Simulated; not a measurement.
Single-point calculation, with input and output: ZrS$_{3}$ (part 1 of 2)

The run: single-point calculation of ZrS$_{3}$ (disordered cell, 24 atoms in the cell). Method and program: DFT PBE+D3(BJ), scalar-relativistic, plane waves, PAW, no spin polarisation.

It belongs to a series of runs on one base structure; here: last frame at 2200 K on a finer mesh. Figures and captions count atoms from 1; the log counts them from 0 in places.

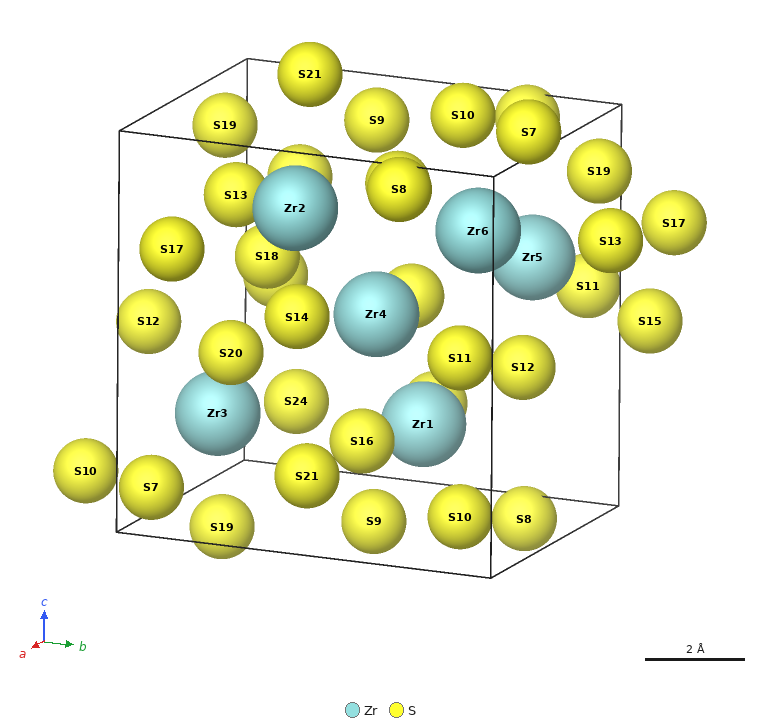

Figure 1. The structure as given in the input (spheres-only view of the cell of the calculation, seen slightly off an axis; bonded neighbours outside the cell are drawn too; atoms are numbered from 1 in the order of the input). An atom can appear more than once, as a periodic image.

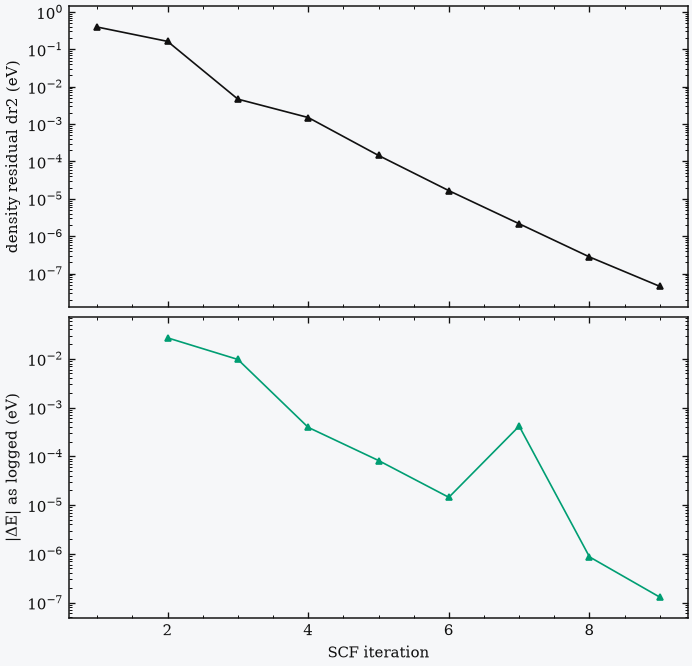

Figure 2. Convergence of the self-consistent field: density residual dr2 and size of the energy change against the SCF iteration. The residual falls at every step.

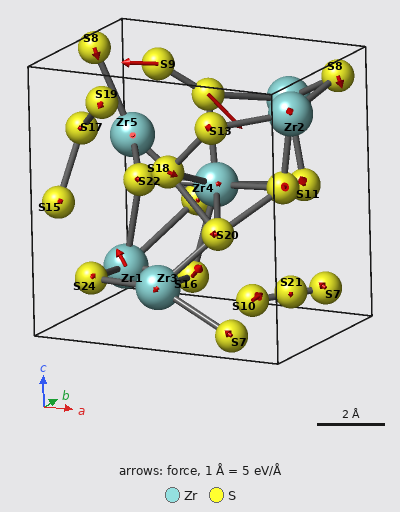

Figure 3. Forces on the atoms as red arrows (ball-and-stick view of the cell of the calculation, seen slightly off an axis; atoms are numbered from 1 in the order of the input). The largest act on S23 (7.63 eV/Å); S9 (5.86 eV/Å); S16 (3.58 eV/Å); Zr1 (3.10 eV/Å), among others. The geometry is not a stationary point of this energy.

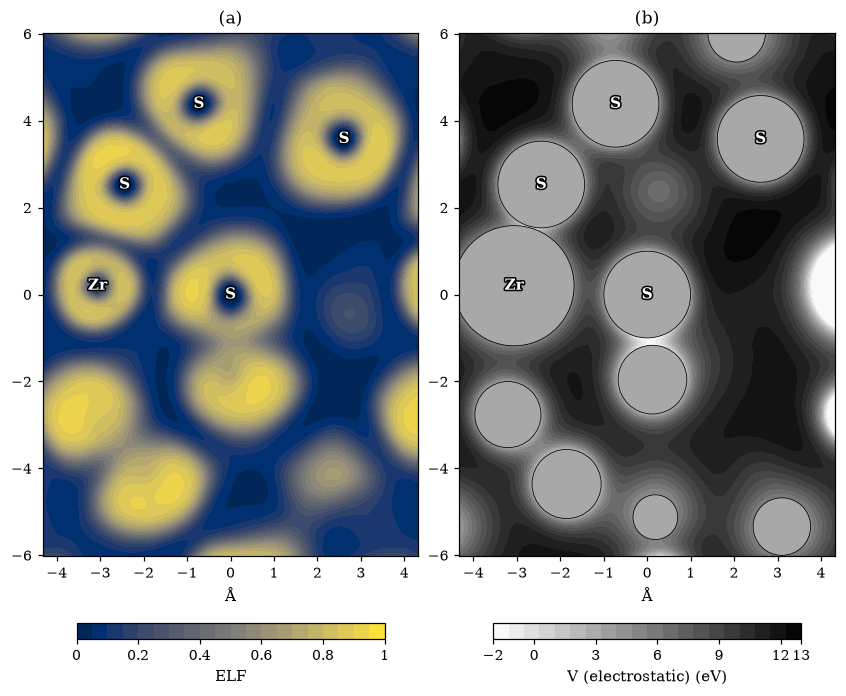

Figure 4. (a) ELF; (b) electrostatic potential energy of an electron on the (101̄) plane of the calculation cell. Grey discs, where drawn, cover atomic cores. Atoms in the plane: Zr and S. Zr–S (2.41 Å): the ELF is about 0.45 at the midpoint. The strong features right at Zr lie inside the PAW spheres (semicore, d or f shells) and say nothing about bonding. Outside the cores the potential energy rises away from the atoms and is highest about 2.1 Å from the nearest atoms; outside the discs it spans about 14 eV, and its zero is arbitrary. In a PAW calculation such maps are meaningful between the atoms, not at the nuclei.

The input that produced these results follows, with the program's output.

## Input
```yaml
crystal:
  lattice:
    - [7.976155, -0.248486, -0.094965]
    - [-0.248486, 7.938254, -0.268449]
    - [-0.094965, -0.268449, 8.315211]
  atoms:
    - { symbol: Zr, position: [0.1735706756, 0.53617345, 0.1816773255] }
    - { symbol: Zr, position: [0.904793394, 0.4387422684, 0.8403657958] }
    - { symbol: Zr, position: [0.4784546656, 0.0907159127, 0.2135709471] }
    - { symbol: Zr, position: [0.552712972, 0.5376212881, 0.5240547776] }
    - { symbol: Zr, position: [0.1092478628, 0.8024938526, 0.6160598615] }
    - { symbol: Zr, position: [0.7305299052, 0.8680566215, 0.8024447232] }
    - { symbol: S, position: [0.8019077604, 0.0251153708, 0.0790794879] }
    - { symbol: S, position: [0.984048885, 0.7431651766, 0.9360670186] }
    - { symbol: S, position: [0.3528815073, 0.4667672702, 0.9637078759] }
    - { symbol: S, position: [0.5959369774, 0.7795900782, 0.0550963874] }
    - { symbol: S, position: [0.7947478813, 0.8439752356, 0.4940270119] }
    - { symbol: S, position: [0.3483460026, 0.8603764624, 0.3918001655] }
    - { symbol: S, position: [0.6692524587, 0.2008400268, 0.8043947687] }
    - { symbol: S, position: [0.8681448641, 0.4331642294, 0.5632407476] }
    - { symbol: S, position: [0.0712469487, 0.1041261925, 0.4853924343] }
    - { symbol: S, position: [0.4709145411, 0.4741345355, 0.1861497162] }
    - { symbol: S, position: [0.1408665249, 0.1904890954, 0.7526792808] }
    - { symbol: S, position: [0.4789484919, 0.2203014792, 0.619150332] }
    - { symbol: S, position: [0.2853010518, 0.0388941886, 0.8897585777] }
    - { symbol: S, position: [0.6887060725, 0.1965187603, 0.4140619013] }
    - { symbol: S, position: [0.8776282467, 0.4659420262, 0.1719302666] }
    - { symbol: S, position: [0.2428555298, 0.5261929377, 0.5121942805] }
    - { symbol: S, position: [0.5126458516, 0.5782588287, 0.8476567129] }
    - { symbol: S, position: [0.164034896, 0.1935982363, 0.1975237438] }
basis:
  ecutwfc: 420
kpoints:
  mp_grid: { grid: [3, 3, 3] }
hamiltonian:
  xc: pbe
  dispersion: d3bj
scf:
  occupations: { method: fermi_dirac, width: 0.1896 }
output:
  forces: true
  stress: true
  eigenvalues: true
  populations: true
  write_density: true
  write_potential: true
  elf: true
  volumetric_format: npy
```

Launch command:
```bash
dft run input.yaml --threads 2 --pin off --max-ram 5120MiB --backend cpu --events-out ev --progress --plain --runs-dir out
```

## Log
```
band count auto-derived: 119 (N_el = 180.0; filled up to band 90; 114 by the electrons, moments and atoms)
Engine: dft, x86_64-unknown-linux-gnu
Pseudopotentials: kind: paw
Pseudopotential: Zr, paw, valence charge 12, recommended cutoff 420 eV (normal), Zr.paw
Pseudopotential: S, paw, valence charge 6, recommended cutoff 420 eV (normal), S.paw
Functional definition: PBE
  parameter kappa = 0.804
  parameter beta = 0.06672455060314922
  exchange = pbe_x(kappa = kappa, mu = beta*pi^2/3)
  correlation = pbe_c(beta = beta)
Crystal: 24 atoms, lattice volume = 525.320 Å³
Basis set: ecut = 420 eV, 10291 PW (Γ), exchange–correlation on 108×108×120 points (8 copies of the dense FFT grid, shifted against one another)
Bands: 119, of which v1, the nominal top of the filled ones, is band 90 counted from 1 (89 counted from 0)
Symmetry: 1 space group operations
Space group: P1 (ITA 1), of the structure as read, at distance tolerance 8.1e-5 Å
k-points: 14 of 27 (time reversal used)
Non-local potential: Zr, projectors of the file, l = 0: 3, l = 1: 2, l = 2: 2, l = 3: 2
Non-local potential: S, projectors of the file, l = 0: 2, l = 1: 2, l = 2: 2
PAW form: soft (Blöchl's): semilocal exchange-correlation on the pseudo side does not see the compensation charge
PAW one-centre angular grid: Zr, 590 points (default); XC on 64 Gauss nodes
PAW one-centre angular grid: S, 110 points (default); XC on 64 Gauss nodes
Initial density: superposition of atomic densities (neutral atoms: chi_scale 0, normalization atom), corrected by the library's trained network
Initial wavefunctions: pseudopotential atomic-orbital guess
Functional: x = pbe(κ = 0.804, μ = 0.2195149727645171), c = pbe(β = 0.06672455060314922)
SCF iter   1: F=—  HF=-41358.263191 eV  |F-HF|=—  |Δ(HF+E_count)|=         —  Δρ=5.70e-3  dr2=3.94e-1  ethr=1.77e-3  ⟨swp⟩=5.9  Hψ=6743  notcnv=0
preconditioner: auto → Kerker (q_TF=auto, 2.282 Å⁻¹)  [metal: Δε(μ)=0.027 eV  Ē_g=7.688 eV  σ=0.190 eV  W_gap=0.04  n_scr=96 (ndim 8)  ℏωp=18.6 eV  f_vac=0.009  D(μ)=10.46/eV (n_scr^D=68)]
SCF iter   2: F=—  HF=-41358.236287 eV  |F-HF|=—  |Δ(HF+E_count)|=   2.69e-2  Δρ=3.32e-3  dr2=1.63e-1  ethr=2.19e-4  ⟨swp⟩=1.0  Hψ=1918  notcnv=0
SCF iter   3: F=—  HF=-41358.226593 eV  |F-HF|=—  |Δ(HF+E_count)|=   9.69e-3  Δρ=7.46e-4  dr2=4.65e-3  ethr=9.08e-5  ⟨swp⟩=2.0  Hψ=2356  notcnv=0
SCF iter   4: F=—  HF=-41358.226201 eV  |F-HF|=—  |Δ(HF+E_count)|=   3.92e-4  Δρ=2.58e-4  dr2=1.50e-3  ethr=2.58e-6  ⟨swp⟩=1.0  Hψ=1666  notcnv=0
SCF iter   5: F=—  HF=-41358.226119 eV  |F-HF|=—  |Δ(HF+E_count)|=   8.19e-5  Δρ=8.76e-5  dr2=1.45e-4  ethr=8.34e-7  ⟨swp⟩=2.0  Hψ=2620  notcnv=0
SCF iter   6: F=—  HF=-41358.226133 eV  |F-HF|=—  |Δ(HF+E_count)|=   1.44e-5  Δρ=2.94e-5  dr2=1.66e-5  ethr=8.05e-8  ⟨swp⟩=2.0  Hψ=2301  notcnv=0
SCF iter   7: F=—  HF=-41358.226549 eV  |F-HF|=—  |Δ(HF+E_count)|=   4.16e-4  Δρ=1.07e-5  dr2=2.16e-6  ethr=9.21e-9  ⟨swp⟩=2.0  Hψ=2309  notcnv=0
SCF iter   8: F=—  HF=-41358.226550 eV  |F-HF|=—  |Δ(HF+E_count)|=   8.64e-7  Δρ=3.89e-6  dr2=2.80e-7  ethr=1.20e-9  ⟨swp⟩=2.0  Hψ=2439  notcnv=0
SCF iter   9: F=-41358.226550 eV  HF=-41358.226550 eV  |F-HF|=2.01e-9  |Δ(HF+E_count)|=   1.29e-7  Δρ=1.44e-6  dr2=4.58e-8  ethr=5.56e-11  ⟨swp⟩=10.5  Hψ=11161  notcnv=0
SCF 1 converged in 9 iterations: F = -41358.226550 eV  dr2 = 4.58e-8
  greatest PAW one-centre occupation: 0.996 electrons in one spin orbital (limit 2), on the Zr atom at site 0 (counted from 0), in its partial waves of l = 0
SCF converged after 9 iterations
Free energy (F): -41358.226550 eV
Harris-Foulkes:  -41358.226550 eV  (|F-HF|=2.01e-9)
Internal energy: -41356.950534 eV  (E = F + TS)
E sigma→0 (E₀):  -41357.588542 eV
Entropy (-TS):   -1.276016 eV (-53.167 meV/atom)
Fermi energy:    7.929657 eV
--- Per-component energies (eV) ---
  E_band       = -958.818450
  E_kinetic    = 3901.959947
  E_local      = -7696.915749  (includes V_loc(G=0)·N_el)
  E_nonlocal   = 993.702583
  E_hartree    = 2559.563841
  E_xc         = -2710.041535
  E_vxc        = -2708.852479  (∫ρ·V_xc dr)
  E_paw        = -28526.281234  (= ΣΔE_a)
  E_vpaw       = -567.845327  (= ΣTr[D̂ρ^β])
  E_aug_tail   = 0.000173  (compensation charges beyond the density's cutoff)
  E_ewald      = -9870.760978
  E_disp       = -8.177582  (pairwise vdW)
  E_smearing   = -1.276016  (= −TS)
  E_closure    = 0.000000  (closes the sum)
  Σ components = -41358.226550   (vs F -41358.226550, Δ=0.00e0)
```

The PBE+D3(BJ) single point behind this (24 atoms in its input) took 1.7 min of wall time on 2 threads of Intel Xeon at 2.5 GHz (Skylake/Cascade Lake), with a peak memory of 1.4 GiB. The host was shared, so the time is rough. The program was a development build.
